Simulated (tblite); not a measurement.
# Frequency calculation of C$_{4}$H$_{4}$ClGeO$_{2}$

The run: frequency calculation of C$_{4}$H$_{4}$ClGeO$_{2}$, multiplicity 2, SMILES O=C1CC=[C]([GeH][Cl])O1. Method and program: GFN2-xTB harmonic vibrations, gas phase (tblite 0.8.0).

It belongs to a series of runs on one base structure; here: H removed from Ge.

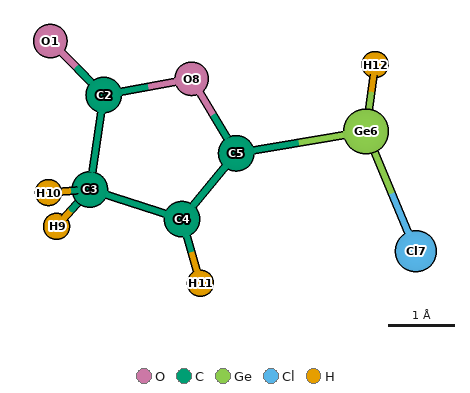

Fig. 1: The structure (ball-and-stick view, seen at a tilt; atoms are numbered from 1 in the order of the input). Sticks mark near contacts.

The input:
```
{"job": {"kind": "ir", "xc": "GFN2-xTB", "basis": "xTB"}, "charge": 0, "multiplicity": 2}
O     -2.048290     0.323932     1.990347
C     -1.299679     0.124179     1.082323
C     -1.597026     0.063190    -0.405879
C     -0.248175    -0.239403    -0.972224
C      0.630362    -0.280340     0.029475
Ge     2.592097    -0.626065     0.246813
Cl     3.412659     0.499106    -1.376658
O      0.033113    -0.083307     1.255908
H     -2.007754     1.016775    -0.744664
H     -2.338734    -0.708254    -0.623256
H     -0.036313    -0.378258    -2.014021
H      2.908938     0.287761     1.505810
```

The first line tells a small driver script what to run in tblite; the rest is the geometry in Å.

Machine: 1 CPU thread, shared host.

Run as:
```bash
OMP_NUM_THREADS=1 python <driver script> task.json out
```

Output:
```
mode    cm-1     km/mol
  1      20.5      5.22
  2      63.6      1.55
  3     114.9      1.89
  4     151.8      2.24
  5     205.8      9.11
  6     274.0     14.08
  7     350.1     59.68
  8     439.2      3.88
  9     490.4     12.93
 10     527.8     90.62
 11     541.0     21.43
 12     584.6     24.79
 13     657.0      0.57
 14     744.2     17.80
 15     832.4      8.30
 16     889.9     44.94
 17     896.7     15.28
 18     998.6     40.59
 19    1036.8     13.82
 20    1053.4    268.75
 21    1084.1     59.48
 22    1194.0     28.82
 23    1219.6      9.61
 24    1385.1     31.15
 25    1433.9    384.23
 26    1589.1     10.92
 27    1821.4    651.34
 28    2960.4      0.90
 29    2982.4      0.50
 30    3162.2      7.53
```

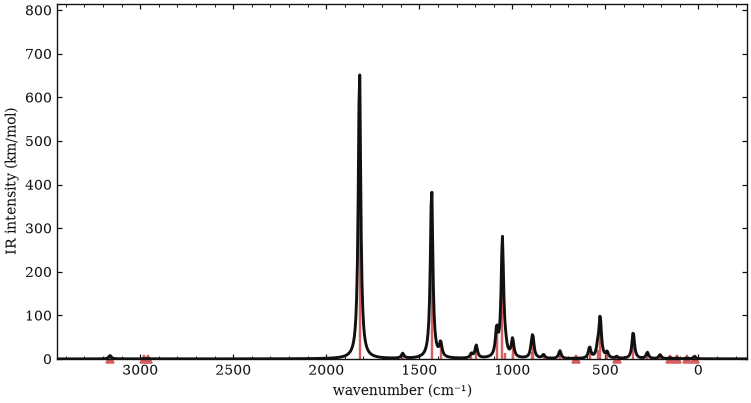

Fig. 2: Harmonic infrared spectrum, unscaled: sticks (degenerate modes added up, dark ones marked on the axis) with a Lorentzian envelope of 16 cm⁻¹ full width, scaled to the tallest stick. 30 modes from 20 to 3162 cm⁻¹, none imaginary. The strongest line is at 1821 cm⁻¹ (651 km/mol).

Results in brief:

```tsv
quantity	value
outcome	converged
total energy	−686.2911 eV
zero-point energy	42.4650 kcal/mol
peak memory	0.18 GiB
```

Run time: the GFN2-xTB harmonic vibrations run behind this (12 atoms in its input) needed 0.34 s (wall time) on one thread of Arm Neoverse V2. The machine was shared, so the time is rough.
